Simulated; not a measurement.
Molecular dynamics, with input and output: LiCa32 (part 1 of 3)

- system: LiCa32 (defect cell, 33 atoms in the cell)
- method: DFT PBE, scalar-relativistic, plane waves, PAW, no spin polarisation

One setting was made poor on purpose. It belongs to a series of runs on one base structure; here: dynamics from the last frame of the run before. Figures and captions count atoms from 1; the log counts them from 0 in places.

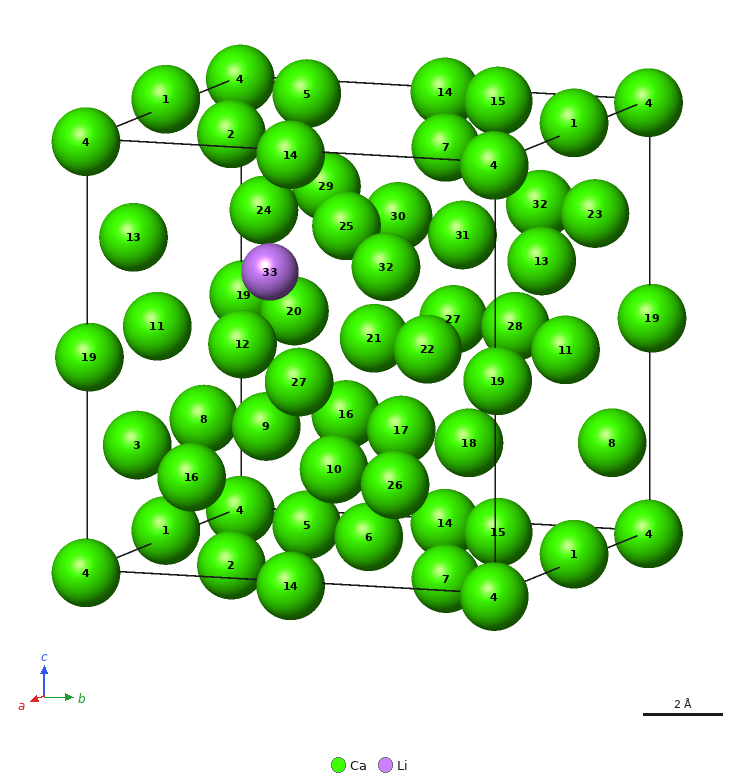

The input geometry (spheres-only view of the cell of the calculation, seen slightly off an axis; atoms are numbered from 1 in the order of the input).

### Key numbers

| quantity | value |
| --- | --- |
| outcome | finished |
| mean temperature over the second half | 827 K |
| trajectory | 200 steps, 300 fs |
| ensemble | nvt_nose_hoover |
| temperature in the input | 840.0 K |
| time step | 1.5 fs |
| electrons treated | 323 |
| potential energy (free energy of the electrons) (last step) | −58342.5353 eV |
| Fermi energy (last step) | 4.927 eV |
| largest force (length of the vector) (last step) | 1.029 eV/Å |
| hardware | 4 threads of Intel Xeon (Granite Rapids), 12 GiB of memory available, shared host |
| wall time | 4.7 min (CPU time 18 min) |
| peak memory | 1.3 GiB |

### Remarks

A deliberately poor setting: short tau. The input asks for low accuracy. The k-point mesh is coarse for a cell of this size, so the results may not be converged. So short a trajectory is not equilibrated.

### The input
```yaml
accuracy: low
crystal:
  lattice:
    - [11.16, 0.0, 0.0]
    - [0.0, 11.16, 0.0]
    - [0.0, 0.0, 11.16]
  atoms:
    - { symbol: Ca, position: [0.51013634, 0.00773295, 0.02029804] }
    - { symbol: Ca, position: [0.76227175, 0.26378446, -0.00934308] }
    - { symbol: Ca, position: [0.7425273, 0.02558288, 0.25306777] }
    - { symbol: Ca, position: [0.00364245, -0.00130969, -0.00681591] }
    - { symbol: Ca, position: [0.25728306, 0.25725081, 0.01036712] }
    - { symbol: Ca, position: [0.50330819, 0.50224286, 0.03189093] }
    - { symbol: Ca, position: [0.73736207, 0.77977837, -0.01591812] }
    - { symbol: Ca, position: [0.25761354, 0.00561581, 0.2417939] }
    - { symbol: Ca, position: [0.5100145, 0.25355824, 0.27497657] }
    - { symbol: Ca, position: [0.7724928, 0.51898118, 0.22863718] }
    - { symbol: Ca, position: [0.51432879, -0.01156407, 0.49348743] }
    - { symbol: Ca, position: [0.75008361, 0.28631068, 0.50267721] }
    - { symbol: Ca, position: [0.74250173, 0.01635514, 0.73432291] }
    - { symbol: Ca, position: [-0.00184358, 0.49790966, -0.01029242] }
    - { symbol: Ca, position: [0.26243336, 0.72818841, 0.01976537] }
    - { symbol: Ca, position: [0.01470493, 0.26160629, 0.23121672] }
    - { symbol: Ca, position: [0.24867194, 0.48552764, 0.24143603] }
    - { symbol: Ca, position: [0.50041017, 0.74661444, 0.2626893] }
    - { symbol: Ca, position: [-0.01161642, 0.00145134, 0.49129375] }
    - { symbol: Ca, position: [0.24783683, 0.22362698, 0.50282422] }
    - { symbol: Ca, position: [0.48027976, 0.50677861, 0.48906683] }
    - { symbol: Ca, position: [0.76646976, 0.74592809, 0.51836606] }
    - { symbol: Ca, position: [0.25374908, -0.03805444, 0.77043222] }
    - { symbol: Ca, position: [0.48180627, 0.23733353, 0.77177494] }
    - { symbol: Ca, position: [0.7086315, 0.52539209, 0.78391056] }
    - { symbol: Ca, position: [-0.02955862, 0.74317939, 0.23364024] }
    - { symbol: Ca, position: [-0.01675483, 0.51307896, 0.46093405] }
    - { symbol: Ca, position: [0.25555204, 0.76795595, 0.49860192] }
    - { symbol: Ca, position: [0.03170545, 0.22033844, 0.76054583] }
    - { symbol: Ca, position: [0.25458206, 0.47985311, 0.73735677] }
    - { symbol: Ca, position: [0.49551576, 0.72893961, 0.74297657] }
    - { symbol: Ca, position: [0.00407392, 0.73370561, 0.74315167] }
    - { symbol: Li, position: [-0.06316897, 0.42419305, 0.70480697] }
basis:
  ecutwfc: 420.0
kpoints:
  mp_grid: { grid: [1, 1, 1] }
hamiltonian:
  xc: pbe
scf:
  occupations: { method: fermi_dirac, width: 0.05 }
  lower_state_search: "off"
  max_iter: 85
md:
  timestep: 1.5
  n_steps: 200
  ensemble: nvt_nose_hoover
  temperature: 840.0
  initial_velocities: maxwell_boltzmann
  seed: 436587
  nose_hoover: { tau: 10.0, chain_length: 1 }
```

Command:
```bash
dft run input.yaml --threads 4 --pin off --max-ram 10240MiB --backend cpu --events-out ev --progress --plain --runs-dir out
```

### Log
```
Warning: md: disabling space-group detection — thermal motion breaks the input geometry's symmetry, so no spatial operation reduces the k-mesh or symmetrises the density; time reversal is kept, so that k and −k are solved as one point where they differ and the mesh holds both, and exact exchange and, on two spinor components, a DFT+U term hold to it where the run has them: on two components no moment then forms, and a state that bears one, which a typed moment (crystal.atoms[].spin; refused beside efield: under a hybrid functional) reaches, can lie lower, under hf by electronvolts; crystal.symmetry.detect: false (a key that needs symmetry detection or time reversal refuses this as the deck is read) with time_reversal: false beside it drops time reversal too
Engine: dft, x86_64-unknown-linux-gnu
Pseudopotentials: kind: paw
Pseudopotential: Ca, paw, valence charge 10, recommended cutoff 420 eV (normal), Ca.paw
Pseudopotential: Li, paw, valence charge 3, recommended cutoff 420 eV (normal), Li.paw
Functional definition: PBE
  parameter kappa = 0.804
  parameter beta = 0.06672455060314922
  exchange = pbe_x(kappa = kappa, mu = beta*pi^2/3)
  correlation = pbe_c(beta = beta)
Crystal: 33 atoms, lattice volume = 1389.929 Å³
Basis set: ecut = 420 eV, 27201 PW (Γ), exchange–correlation on 150×150×150 points (8 copies of the dense FFT grid, shifted against one another)
Bands: 195, of which v1, the nominal top of the filled ones, is band 162 counted from 1 (161 counted from 0)
Symmetry: 1 space group operations
k-points: 1
Non-local potential: Ca, projectors of the file, l = 0: 3, l = 1: 2, l = 2: 2
Non-local potential: Li, projectors of the file, l = 0: 3, l = 1: 2, l = 2: 1
PAW form: soft (Blöchl's): semilocal exchange-correlation on the pseudo side does not see the compensation charge
PAW one-centre angular grid: Ca, 110 points (default); XC on 64 Gauss nodes
PAW one-centre angular grid: Li, 110 points (default); XC on 64 Gauss nodes
Initial density: superposition of atomic densities (neutral atoms: chi_scale 0, normalization atom), corrected by the library's trained network
Initial wavefunctions: pseudopotential atomic-orbital guess
Functional: x = pbe(κ = 0.804, μ = 0.2195149727645171), c = pbe(β = 0.06672455060314922)
SCF iter   1: F=—  HF=-58344.152398 eV  |F-HF|=—  |Δ(HF+E_count)|=         —  Δρ=2.78e-3  dr2=3.66e-1  ethr=1.77e-3  ⟨swp⟩=15.0  Hψ=1292  notcnv=0
preconditioner: auto → Kerker (q_TF=auto, 2.139 Å⁻¹)  [metal: Δε(μ)=0.035 eV  Ē_g=2.091 eV  σ=0.050 eV  W_gap=0.17  n_scr=250 (ndim 8)  ℏωp=8.0 eV  f_vac=0.000  D(μ)=48.25/eV (n_scr^D=364)]
SCF iter   2: F=—  HF=-58344.182928 eV  |F-HF|=—  |Δ(HF+E_count)|=   3.05e-2  Δρ=1.77e-3  dr2=1.22e-1  ethr=1.13e-4  ⟨swp⟩=3.0  Hψ=229  notcnv=0
SCF iter   3: F=—  HF=-58344.173096 eV  |F-HF|=—  |Δ(HF+E_count)|=   9.83e-3  Δρ=6.66e-4  dr2=1.66e-2  ethr=3.78e-5  ⟨swp⟩=2.0  Hψ=221  notcnv=0
SCF iter   4: F=—  HF=-58344.171476 eV  |F-HF|=—  |Δ(HF+E_count)|=   1.62e-3  Δρ=2.08e-4  dr2=1.90e-3  ethr=5.15e-6  ⟨swp⟩=2.0  Hψ=208  notcnv=0
SCF iter   5: F=—  HF=-58344.171317 eV  |F-HF|=—  |Δ(HF+E_count)|=   1.58e-4  Δρ=8.38e-5  dr2=2.63e-4  ethr=5.89e-7  ⟨swp⟩=2.0  Hψ=234  notcnv=0
SCF iter   6: F=—  HF=-58344.171317 eV  |F-HF|=—  |Δ(HF+E_count)|=   8.36e-8  Δρ=2.16e-5  dr2=1.81e-5  ethr=8.14e-8  ⟨swp⟩=2.0  Hψ=313  notcnv=0
SCF iter   7: F=—  HF=-58344.169406 eV  |F-HF|=—  |Δ(HF+E_count)|=   1.91e-3  Δρ=7.06e-6  dr2=1.48e-6  ethr=5.62e-9  ⟨swp⟩=2.0  Hψ=370  notcnv=0
SCF iter   8: F=—  HF=-58344.169405 eV  |F-HF|=—  |Δ(HF+E_count)|=   1.55e-7  Δρ=1.77e-6  dr2=1.14e-7  ethr=4.59e-10  ⟨swp⟩=3.0  Hψ=387  notcnv=0
SCF iter   9: F=-58344.169405 eV  HF=-58344.169405 eV  |F-HF|=7.35e-9  |Δ(HF+E_count)|=   3.48e-9  Δρ=5.66e-7  dr2=1.41e-8  ethr=1.02e-11  ⟨swp⟩=5.0  Hψ=556  notcnv=0
SCF 1 converged in 9 iterations: F = -58344.169405 eV  dr2 = 1.41e-8
  greatest PAW one-centre occupation: 1.000 electrons in one spin orbital (limit 2), on the Li atom at site 32 (counted from 0), in its partial waves of l = 0
md step     0: t =     0.00 fs  T =   840.0 K  F+E_penalty+E_count = -58344.16940549 eV  E_kin = 3.474509 eV  conserved = -58340.69489672 eV  (9 SCF iters)
Initial density: handed on by an earlier stage of this run
Initial wavefunctions: those handed on with the density
iter 1 solved again at ethr=3.46e-6 eV; its pass at ethr=3.10e-3 eV (dr2=1.12e-2 eV) is discarded
SCF iter   1: F=—  HF=-58344.150272 eV  |F-HF|=—  |Δ(HF+E_count)|=         —  Δρ=3.56e-4  dr2=1.20e-2  ethr=3.46e-6  ⟨swp⟩=2.0  Hψ=960  notcnv=0
preconditioner: auto → Kerker (q_TF=auto, 2.139 Å⁻¹)  [metal: Δε(μ)=0.018 eV  Ē_g=2.081 eV  σ=0.050 eV  W_gap=0.09  n_scr=250 (ndim 8)  ℏωp=8.0 eV  f_vac=0.000  D(μ)=51.86/eV (n_scr^D=436)]
SCF iter   2: F=—  HF=-58344.149331 eV  |F-HF|=—  |Δ(HF+E_count)|=   9.41e-4  Δρ=1.98e-4  dr2=3.76e-3  ethr=3.46e-6  ⟨swp⟩=2.0  Hψ=196  notcnv=0
SCF iter   3: F=—  HF=-58344.148922 eV  |F-HF|=—  |Δ(HF+E_count)|=   4.09e-4  Δρ=3.22e-5  dr2=6.30e-5  ethr=1.16e-6  ⟨swp⟩=2.0  Hψ=224  notcnv=0
SCF iter   4: F=—  HF=-58344.148947 eV  |F-HF|=—  |Δ(HF+E_count)|=   2.49e-5  Δρ=1.10e-5  dr2=7.03e-6  ethr=1.95e-8  ⟨swp⟩=3.0  Hψ=245  notcnv=0
SCF iter   5: F=—  HF=-58344.147051 eV  |F-HF|=—  |Δ(HF+E_count)|=   1.90e-3  Δρ=3.46e-6  dr2=3.97e-7  ethr=2.18e-9  ⟨swp⟩=2.0  Hψ=240  notcnv=0
SCF iter   6: F=—  HF=-58344.147051 eV  |F-HF|=—  |Δ(HF+E_count)|=   4.37e-8  Δρ=1.14e-6  dr2=3.32e-8  ethr=1.02e-11  ⟨swp⟩=5.0  Hψ=678  notcnv=0
SCF iter   7: F=-58344.147051 eV  HF=-58344.147051 eV  |F-HF|=6.18e-10  |Δ(HF+E_count)|=   3.70e-9  Δρ=2.55e-7  dr2=1.76e-9  ethr=1.02e-11  ⟨swp⟩=4.0  Hψ=525  notcnv=0
SCF 2 converged in 7 iterations: F = -58344.147051 eV  dr2 = 1.76e-9
md step     1: t =     1.50 fs  T =   834.6 K  F+E_penalty+E_count = -58344.14705085 eV  E_kin = 3.452321 eV  conserved = -58340.69485396 eV  (7 SCF iters)
[... from here on the SCF iterations and repeated set-up lines of each step are left out, up to the last step ...]
SCF 3 converged in 7 iterations: F = -58344.121308 eV  dr2 = 1.77e-9
md step     2: t =     3.00 fs  T =   828.7 K  F+E_penalty+E_count = -58344.12130774 eV  E_kin = 3.427744 eV  conserved = -58340.69481502 eV  (7 SCF iters)
md step     3: t =     4.50 fs  T =   822.6 K  F+E_penalty+E_count = -58344.09274012 eV  E_kin = 3.402402 eV  conserved = -58340.69478206 eV  (7 SCF iters)
md step     4: t =     6.00 fs  T =   816.6 K  F+E_penalty+E_count = -58344.06181257 eV  E_kin = 3.377836 eV  conserved = -58340.69475665 eV  (7 SCF iters)
md step     5: t =     7.50 fs  T =   811.2 K  F+E_penalty+E_count = -58344.02886246 eV  E_kin = 3.355405 eV  conserved = -58340.69473952 eV  (2 SCF iters)
md step     6: t =     9.00 fs  T =   806.6 K  F+E_penalty+E_count = -58343.99408312 eV  E_kin = 3.336222 eV  conserved = -58340.69473063 eV  (3 SCF iters)
md step     7: t =    10.50 fs  T =   802.9 K  F+E_penalty+E_count = -58343.95751889 eV  E_kin = 3.321114 eV  conserved = -58340.69472994 eV  (2 SCF iters)
md step     8: t =    12.00 fs  T =   800.4 K  F+E_penalty+E_count = -58343.91907199 eV  E_kin = 3.310607 eV  conserved = -58340.69473650 eV  (3 SCF iters)
md step     9: t =    13.50 fs  T =   799.0 K  F+E_penalty+E_count = -58343.87852020 eV  E_kin = 3.304929 eV  conserved = -58340.69474800 eV  (2 SCF iters)
md step    10: t =    15.00 fs  T =   798.8 K  F+E_penalty+E_count = -58343.83554389 eV  E_kin = 3.304032 eV  conserved = -58340.69476181 eV  (7 SCF iters)
md step    11: t =    16.50 fs  T =   799.7 K  F+E_penalty+E_count = -58343.78976056 eV  E_kin = 3.307631 eV  conserved = -58340.69477543 eV  (3 SCF iters)
md step    12: t =    18.00 fs  T =   801.5 K  F+E_penalty+E_count = -58343.74076415 eV  E_kin = 3.315252 eV  conserved = -58340.69478554 eV  (3 SCF iters)
md step    13: t =    19.50 fs  T =   804.2 K  F+E_penalty+E_count = -58343.68816666 eV  E_kin = 3.326278 eV  conserved = -58340.69479015 eV  (3 SCF iters)
md step    14: t =    21.00 fs  T =   807.5 K  F+E_penalty+E_count = -58343.63163925 eV  E_kin = 3.340014 eV  conserved = -58340.69478789 eV  (2 SCF iters)
md step    15: t =    22.50 fs  T =   811.3 K  F+E_penalty+E_count = -58343.57094980 eV  E_kin = 3.355737 eV  conserved = -58340.69477596 eV  (3 SCF iters)
md step    16: t =    24.00 fs  T =   815.4 K  F+E_penalty+E_count = -58343.50599417 eV  E_kin = 3.372756 eV  conserved = -58340.69475318 eV  (2 SCF iters)
md step    17: t =    25.50 fs  T =   819.7 K  F+E_penalty+E_count = -58343.43681881 eV  E_kin = 3.390449 eV  conserved = -58340.69471894 eV  (3 SCF iters)
md step    18: t =    27.00 fs  T =   824.0 K  F+E_penalty+E_count = -58343.36363241 eV  E_kin = 3.408303 eV  conserved = -58340.69467421 eV  (2 SCF iters)
md step    19: t =    28.50 fs  T =   828.3 K  F+E_penalty+E_count = -58343.28680544 eV  E_kin = 3.425937 eV  conserved = -58340.69462082 eV  (3 SCF iters)
md step    20: t =    30.00 fs  T =   832.4 K  F+E_penalty+E_count = -58343.20685681 eV  E_kin = 3.443103 eV  conserved = -58340.69456020 eV  (7 SCF iters)
md step    21: t =    31.50 fs  T =   836.4 K  F+E_penalty+E_count = -58343.12442860 eV  E_kin = 3.459679 eV  conserved = -58340.69449541 eV  (3 SCF iters)
md step    22: t =    33.00 fs  T =   840.3 K  F+E_penalty+E_count = -58343.04025030 eV  E_kin = 3.475643 eV  conserved = -58340.69442886 eV  (3 SCF iters)
md step    23: t =    34.50 fs  T =   844.0 K  F+E_penalty+E_count = -58342.95509517 eV  E_kin = 3.491031 eV  conserved = -58340.69436380 eV  (2 SCF iters)
md step    24: t =    36.00 fs  T =   847.6 K  F+E_penalty+E_count = -58342.86973276 eV  E_kin = 3.505893 eV  conserved = -58340.69430535 eV  (3 SCF iters)
md step    25: t =    37.50 fs  T =   851.1 K  F+E_penalty+E_count = -58342.78488104 eV  E_kin = 3.520245 eV  conserved = -58340.69425593 eV  (2 SCF iters)
md step    26: t =    39.00 fs  T =   854.4 K  F+E_penalty+E_count = -58342.70116330 eV  E_kin = 3.534025 eV  conserved = -58340.69421702 eV  (3 SCF iters)
md step    27: t =    40.50 fs  T =   857.5 K  F+E_penalty+E_count = -58342.61907343 eV  E_kin = 3.547061 eV  conserved = -58340.69418894 eV  (2 SCF iters)
md step    28: t =    42.00 fs  T =   860.4 K  F+E_penalty+E_count = -58342.53895315 eV  E_kin = 3.559051 eV  conserved = -58340.69417161 eV  (3 SCF iters)
md step    29: t =    43.50 fs  T =   863.0 K  F+E_penalty+E_count = -58342.46098351 eV  E_kin = 3.569567 eV  conserved = -58340.69416597 eV  (2 SCF iters)
md step    30: t =    45.00 fs  T =   865.0 K  F+E_penalty+E_count = -58342.38519107 eV  E_kin = 3.578088 eV  conserved = -58340.69416972 eV  (7 SCF iters)
md step    31: t =    46.50 fs  T =   866.5 K  F+E_penalty+E_count = -58342.31146784 eV  E_kin = 3.584041 eV  conserved = -58340.69418028 eV  (3 SCF iters)
md step    32: t =    48.00 fs  T =   867.2 K  F+E_penalty+E_count = -58342.23960248 eV  E_kin = 3.586865 eV  conserved = -58340.69419413 eV  (3 SCF iters)
md step    33: t =    49.50 fs  T =   867.0 K  F+E_penalty+E_count = -58342.16931836 eV  E_kin = 3.586080 eV  conserved = -58340.69420885 eV  (3 SCF iters)
md step    34: t =    51.00 fs  T =   865.8 K  F+E_penalty+E_count = -58342.10031380 eV  E_kin = 3.581353 eV  conserved = -58340.69422331 eV  (3 SCF iters)
md step    35: t =    52.50 fs  T =   863.7 K  F+E_penalty+E_count = -58342.03229949 eV  E_kin = 3.572559 eV  conserved = -58340.69423441 eV  (3 SCF iters)
md step    36: t =    54.00 fs  T =   860.6 K  F+E_penalty+E_count = -58341.96502857 eV  E_kin = 3.559816 eV  conserved = -58340.69424090 eV  (3 SCF iters)
md step    37: t =    55.50 fs  T =   856.7 K  F+E_penalty+E_count = -58341.89831594 eV  E_kin = 3.543499 eV  conserved = -58340.69424283 eV  (2 SCF iters)
md step    38: t =    57.00 fs  T =   852.0 K  F+E_penalty+E_count = -58341.83204545 eV  E_kin = 3.524224 eV  conserved = -58340.69424072 eV  (3 SCF iters)
md step    39: t =    58.50 fs  T =   846.8 K  F+E_penalty+E_count = -58341.76616512 eV  E_kin = 3.502814 eV  conserved = -58340.69423530 eV  (3 SCF iters)
md step    40: t =    60.00 fs  T =   841.4 K  F+E_penalty+E_count = -58341.70067280 eV  E_kin = 3.480235 eV  conserved = -58340.69422788 eV  (7 SCF iters)
md step    41: t =    61.50 fs  T =   835.9 K  F+E_penalty+E_count = -58341.63559474 eV  E_kin = 3.457532 eV  conserved = -58340.69422005 eV  (3 SCF iters)
md step    42: t =    63.00 fs  T =   830.6 K  F+E_penalty+E_count = -58341.57096199 eV  E_kin = 3.435751 eV  conserved = -58340.69421269 eV  (3 SCF iters)
md step    43: t =    64.50 fs  T =   825.8 K  F+E_penalty+E_count = -58341.50678848 eV  E_kin = 3.415876 eV  conserved = -58340.69420774 eV  (3 SCF iters)
md step    44: t =    66.00 fs  T =   821.7 K  F+E_penalty+E_count = -58341.44305484 eV  E_kin = 3.398772 eV  conserved = -58340.69420611 eV  (3 SCF iters)
```
